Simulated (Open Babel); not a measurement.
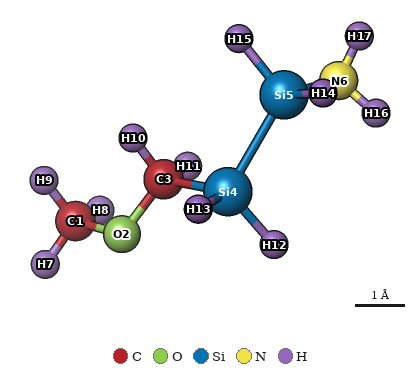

Fig. 1: The input geometry (ball-and-stick view, seen at a tilt; atoms are numbered from 1 in the order of the input). Bond lengths as drawn: C–H 1.09 to 1.10 Å, C–O 1.42 to 1.44 Å, C–Si 1.88 Å, H–N 1.02 Å, H–Si 1.48 to 1.49 Å, N–Si 1.70 Å and Si–Si 2.31 Å.

C2H11NOSi2: optimise calculation

- system: C2H11NOSi2
- method: MMFF94 (Open Babel 3.2.1)

Input file (SMILES on the command line)
```
COC[SiH2][SiH2]N
```

Command:
```bash
obabel -:"COC[SiH2][SiH2]N" -oxyz -O result.xyz --gen3d med --minimize --ff MMFF94 --log
```

Output
```
A T O M   T Y P E S

IDX	TYPE	RING
1	1	NO
2	6	NO
3	1	NO
4	19	NO
5	19	NO
6	8	NO
7	5	NO
8	5	NO
9	5	NO
10	5	NO
11	5	NO
12	5	NO
13	5	NO
14	5	NO
15	5	NO
16	23	NO
17	23	NO

F O R M A L   C H A R G E S

IDX	CHARGE
1	0.280000
2	-0.560000
3	0.199500
4	0.480500
5	0.747000
6	-1.067000
7	0.000000
8	0.000000
9	0.000000
10	0.000000
11	0.000000
12	-0.200000
13	-0.200000
14	-0.200000
15	-0.200000
16	0.360000
17	0.360000

P A R T I A L   C H A R G E S

IDX	CHARGE
1	0.280000
2	-0.560000
3	0.199500
4	0.480500
5	0.747000
6	-1.067000
7	0.000000
8	0.000000
9	0.000000
10	0.000000
11	0.000000
12	-0.200000
13	-0.200000
14	-0.200000
15	-0.200000
16	0.360000
17	0.360000

L - B F G S

STEPS = 2500

STEP n     E(n)       E(n-1)
--------------------------------
   10      47.954      47.955
   20      47.953      47.953
   30      47.953      47.953
   40      47.952      47.952
   50      47.951      47.951
   60      47.950      47.950
   70      47.949      47.949
   80      47.947      47.947
   90      47.946      47.946
  100      47.946      47.946
  104      47.945      47.945
    L-BFGS HAS CONVERGED
1 molecule converted
```

File result.xyz
```
17

C          0.83967        0.06177        0.00699
O          2.25659        0.02699       -0.11320
C          2.88377        1.08053        0.63649
Si         4.75423        1.14896        0.52352
Si         5.45858        2.88286        1.87420
N          5.24264        4.43109        1.19743
H          0.42445       -0.76154       -0.57981
H          0.44531        1.00441       -0.38487
H          0.54097       -0.06724        1.05163
H          2.60294        0.96177        1.68975
H          2.48139        2.03831        0.28573
H          5.20637        1.39438       -0.87780
H          5.36670       -0.12703        0.99465
H          6.90800        2.79390        2.15826
H          4.71643        2.89399        3.15452
H          5.86552        4.54856        0.40031
H          5.53118        5.13394        1.87507
```

Key numbers

- outcome: converged
- total energy: 0.076405 hartree
- hardware: 1 thread of Intel Xeon (Sapphire Rapids), 192 GiB of memory available, shared host
- peak memory: 0.071 GiB

The Open Babel run behind this (17 atoms in its input) needed 0.08 s on one thread of Intel Xeon Platinum 8488C (Sapphire Rapids). The machine was shared with other jobs, which can slow a run.
